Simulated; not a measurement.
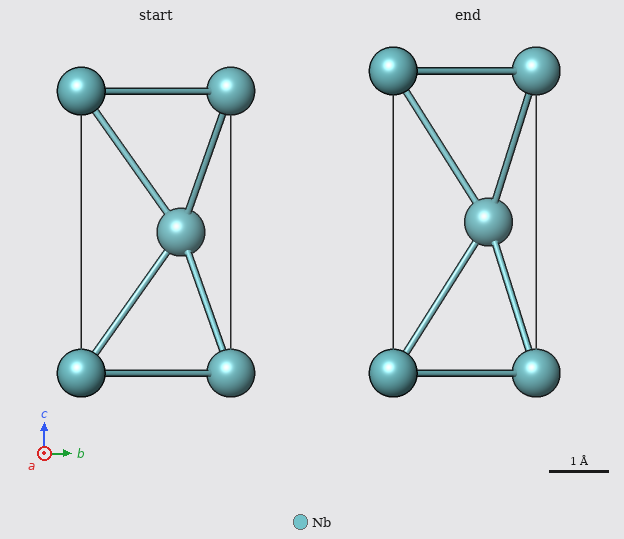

The structure of solid Nb (a generated structure, set up in P6_3/mmc) before (left) and after (right) a relaxation, at one scale.

The picture is a ball-and-stick view of the cell of the calculation, seen along the a axis.

Level of theory: DFT PBEsol, scalar-relativistic, plane waves, PAW; settings changed.

The input:
```yaml
crystal:
  lattice:
    - [2.964822, 0.0, 0.0]
    - [-1.482411, 2.567611, 0.0]
    - [0.0, 0.0, 4.841534]
  atoms:
    - { symbol: Nb, position: [0.0, 0.0, 0.0] }
    - { symbol: Nb, position: [0.33333333, 0.66666667, 0.5] }
kpoints:
  mp_grid: { grid: [18, 18, 10] }
hamiltonian:
  xc: pbesol
scf:
  occupations: { method: gaussian, width: 0.1 }
output:
  forces: true
  eigenvalues: true
  stress: true
relax:
  adjacent_minimum: "off"
  f_tol: 0.005
  max_steps: 80
  cell: { stress_tol: 0.05 }
accuracy: high
```

Command:
```bash
dft run input.yaml --threads 1 --pin off --max-ram 2560MiB --backend cpu --events-out ev --progress --plain --runs-dir out
```

Describe what moved and what it gained.

The energy falls by 0.128 eV per cell of the calculation in 5 accepted moves (6 points after the start). All forces vanish by symmetry, so only the cell relaxes. Pressure: −3.71 GPa at the start and 0.00 GPa at the end. At 1 point the geometry stayed and the basis and grid were re-selected for the new cell (energy shift of less than 0.05 meV per cell of the calculation at most each time). No atom moves by more than 0.005 Å relative to the cell. The volume changes by −2.2 %, with a = b 2.965 → 2.833 Å (−4.4 %), c 4.842 → 5.187 Å (+7.1 %). Some distances before and after: Nb1–Nb1 2.965 → 2.833 Å, Nb1–Nb2 2.965 → 3.066 Å. The space group stays P6_3/mmc (No. 194). Cost: 60 s on 1 thread of Arm Neoverse V1, on a shared host, peak memory 0.41 GiB.
